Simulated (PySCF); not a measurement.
## Saddle-point search, with input and output: SiClF$_{4}$ (charge −1)

The run: saddle-point search of SiClF$_{4}$, charge −1, SMILES F[Si-](F)(F)(F)Cl. Method and program: PBE0-D3(BJ)/def2-SVP saddle search from the GFN2-xTB point and Hessian, gas phase (PySCF 2.14.0).

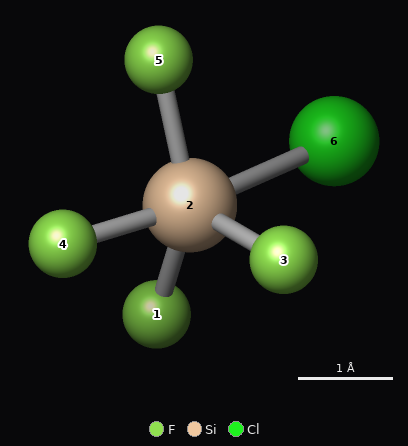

**Figure 1.** The input geometry (ball-and-stick view, seen at a tilt; atoms are numbered from 1 in the order of the input). Bond lengths as drawn: Cl–Si 2.16 Å and F–Si 1.61 to 1.65 Å.

### Input file
```
{"job": {"xc": "PBE0", "basis": "def2-SVP", "kind": "refine"}, "charge": -1, "multiplicity": 1}
F     -0.344822    -1.609409    -0.071102
Si    -0.024997    -0.014252     0.082802
F      1.568385     0.221498    -0.010308
F     -0.036388    -0.227540     1.714466
F     -0.770124     1.420352     0.321974
Cl    -0.392054     0.209351    -2.037832
```

The first line tells a small driver script what to run in PySCF; the rest is the geometry in Å.

Hardware: 1 CPU thread, shared host.

Run as:
```bash
OMP_NUM_THREADS=1 python <driver script> task.json out
```

### Output
```
step      E/eV     max force
  0    -31244.43569   1.0003
  1    -31244.46668   0.1975
  2    -31244.45822   0.2332
  3    -31244.44904   0.2073
  4    -31244.44788   0.1636
  5    -31244.44915   0.0865
  6    -31244.44946   0.0297
  7    -31244.44944   0.0279
  8    -31244.44943   0.0145
```

### Trajectory as extended XYZ (Å, eV, eV/Å), 9 frames, from step=0 to step=8
```
6
Properties=species:S:1:pos:R:3:forces:R:3 step=0 energy=-31244.43569
F    -0.3448   -1.6094   -0.0711   -0.3300  -0.5110  -0.3080
Si   -0.0250   -0.0143    0.0828    0.1810  -0.0020   0.2260
F     1.5684    0.2215   -0.0103    0.7920   0.1380  -0.2570
F    -0.0364   -0.2275    1.7145   -0.0750  -0.1300   0.9890
F    -0.7701    1.4204    0.3220   -0.4510   0.4590  -0.1890
Cl   -0.3921    0.2094   -2.0378   -0.1160   0.0470  -0.4610
6
Properties=species:S:1:pos:R:3:forces:R:3 step=1 energy=-31244.46668
F    -0.2747   -1.6314   -0.1024   -0.0680   0.0590   0.0550
Si   -0.0087   -0.0155    0.1087   -0.1170   0.0060  -0.1590
F     1.5953    0.2243   -0.0093    0.1100   0.0070   0.0330
F    -0.1255   -0.2446    1.7565    0.0610   0.0250  -0.0600
F    -0.7104    1.4667    0.2991   -0.0410  -0.0900   0.0400
Cl   -0.4760    0.2005   -2.0525    0.0560  -0.0060   0.0920
6
Properties=species:S:1:pos:R:3:forces:R:3 step=2 energy=-31244.45822
F    -0.2340   -1.6415   -0.1066   -0.0560   0.0680  -0.0100
Si   -0.0128   -0.0140    0.0940    0.0730  -0.0260   0.2200
F     1.5987    0.2210    0.0044   -0.0130   0.0120  -0.0550
F    -0.1630   -0.2461    1.7401    0.0150   0.0010  -0.0360
F    -0.6762    1.4873    0.2997   -0.0360  -0.0630  -0.0410
Cl   -0.5126    0.1934   -2.0316    0.0180   0.0090  -0.0780
6
Properties=species:S:1:pos:R:3:forces:R:3 step=3 energy=-31244.44904
F    -0.1728   -1.6468   -0.1171   -0.0300   0.0150   0.0410
Si   -0.0100   -0.0160    0.1050   -0.0900   0.0460  -0.1810
F     1.5954    0.2255    0.0096    0.1330  -0.0100   0.0140
F    -0.2297   -0.2587    1.7373    0.0110   0.0150  -0.0230
F    -0.6127    1.5134    0.2921   -0.0480  -0.0520   0.0360
Cl   -0.5702    0.1825   -2.0269    0.0240  -0.0150   0.1120
6
Properties=species:S:1:pos:R:3:forces:R:3 step=4 energy=-31244.44788
F    -0.1365   -1.6493   -0.1200   -0.0330   0.0520   0.0120
Si   -0.0073   -0.0105    0.0951    0.0120  -0.1240   0.1060
F     1.6087    0.2089    0.0146   -0.0840   0.0780   0.0030
F    -0.2652   -0.2545    1.7249    0.0370  -0.0080  -0.0750
F    -0.5992    1.5237    0.2918    0.0590   0.0130  -0.0090
Cl   -0.6006    0.1817   -2.0065    0.0080  -0.0110  -0.0370
6
Properties=species:S:1:pos:R:3:forces:R:3 step=5 energy=-31244.44915
F    -0.1592   -1.6492   -0.1185    0.0290  -0.0180  -0.0060
Si   -0.0080   -0.0154    0.0965   -0.0060   0.0770   0.0390
F     1.6028    0.2311    0.0160   -0.0190  -0.0600  -0.0150
F    -0.2521   -0.2630    1.7251    0.0160   0.0230   0.0040
F    -0.5939    1.5216    0.2926   -0.0260  -0.0320  -0.0040
Cl   -0.5896    0.1750   -2.0118    0.0060   0.0110  -0.0190
6
Properties=species:S:1:pos:R:3:forces:R:3 step=6 energy=-31244.44946
F    -0.1444   -1.6501   -0.1196   -0.0110   0.0070   0.0050
Si   -0.0094   -0.0142    0.0978    0.0090   0.0200  -0.0200
F     1.6019    0.2223    0.0158    0.0110  -0.0030  -0.0060
F    -0.2608   -0.2601    1.7245    0.0000   0.0000   0.0120
F    -0.5901    1.5247    0.2921   -0.0090  -0.0180  -0.0010
Cl   -0.5972    0.1774   -2.0106    0.0010  -0.0050   0.0110
6
Properties=species:S:1:pos:R:3:forces:R:3 step=7 energy=-31244.44944
F    -0.1414   -1.6494   -0.1200    0.0030  -0.0120   0.0010
Si   -0.0076   -0.0137    0.0969   -0.0180   0.0040   0.0210
F     1.6041    0.2223    0.0164   -0.0030  -0.0030  -0.0040
F    -0.2662   -0.2608    1.7234    0.0150   0.0060  -0.0090
F    -0.5873    1.5252    0.2916    0.0000   0.0050   0.0000
Cl   -0.6017    0.1764   -2.0082    0.0040  -0.0010  -0.0080
6
Properties=species:S:1:pos:R:3:forces:R:3 step=8 energy=-31244.44943
F    -0.1389   -1.6504   -0.1203   -0.0050   0.0080   0.0050
Si   -0.0089   -0.0137    0.0973    0.0120   0.0010  -0.0080
F     1.6031    0.2221    0.0165   -0.0030  -0.0020  -0.0030
F    -0.2674   -0.2610    1.7228    0.0010   0.0030   0.0070
F    -0.5852    1.5269    0.2918   -0.0030  -0.0090  -0.0020
Cl   -0.6027    0.1761   -2.0080   -0.0030  -0.0020   0.0020
```

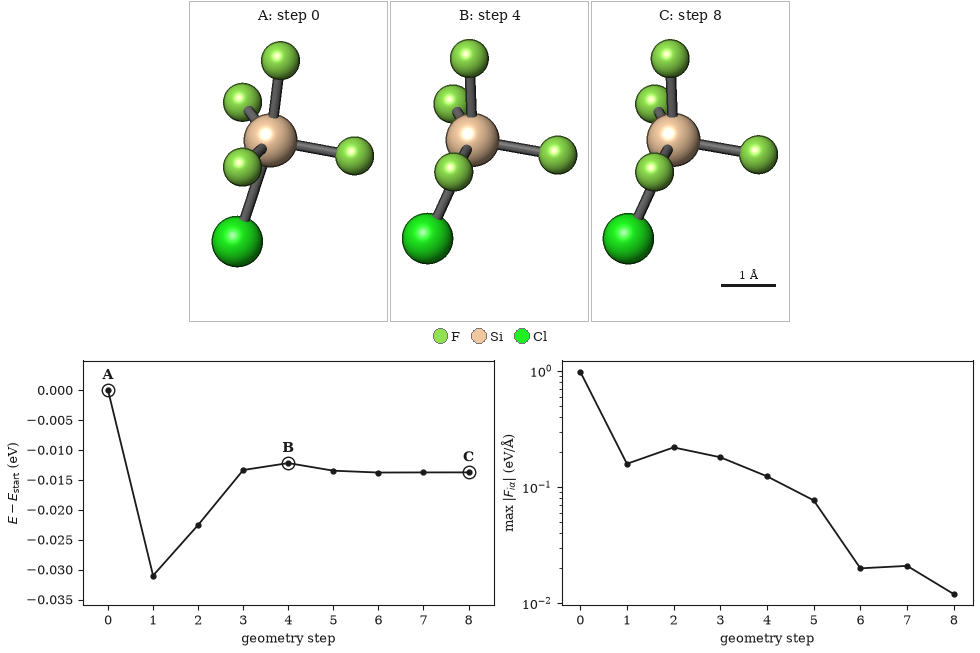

**Figure 2.** Frames of the saddle-point search (ball-and-stick view, seen at an oblique angle) above the curves, on which the letters mark them (steps are counted from 0).

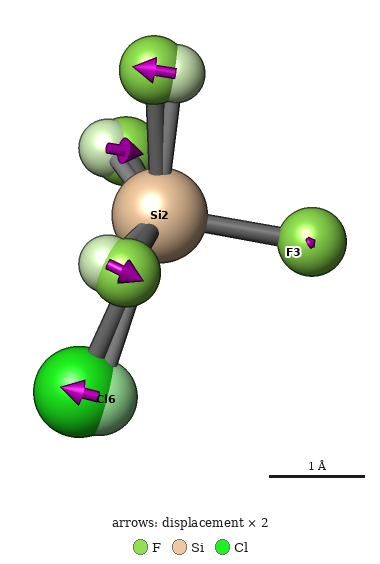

**Figure 3.** Start (faint) and end (solid) with the displacements as pink arrows, magnified 2 times (ball-and-stick view, seen at an oblique angle). The two geometries are laid on each other by the best rigid fit. The atom that moves furthest after the best rigid fit is F4 (0.24 Å). By element the largest moves are F 0.24 Å, Cl 0.21 Å, Si 0.02 Å. Distances before and after: Si2–Cl6 2.164 → 2.196 Å, F1–Si2 1.634 → 1.656 Å, Si2–F4 1.646 → 1.664 Å, Si2–F3 1.613 → 1.631 Å. Among the angles that change: F4–Si2–Cl6 169.7° → 155.1°, F1–Si2–F5 141.4° → 155.1°, F3–Si2–F4 94.8° → 102.9°. Over 8 geometry steps the energy falls by 0.014 eV. Largest force component: 0.99 eV/Å at the start, 0.012 eV/Å at the end. (Atoms are counted from 1 in the order of the input.)

### Key numbers

| quantity | value |
| --- | --- |
| outcome | converged |
| total energy | −1148.212348 hartree |
| wall time | 37 s |
| peak memory | 0.46 GiB |

Hardware used: one thread of Arm Neoverse V1. The machine was shared with other jobs.
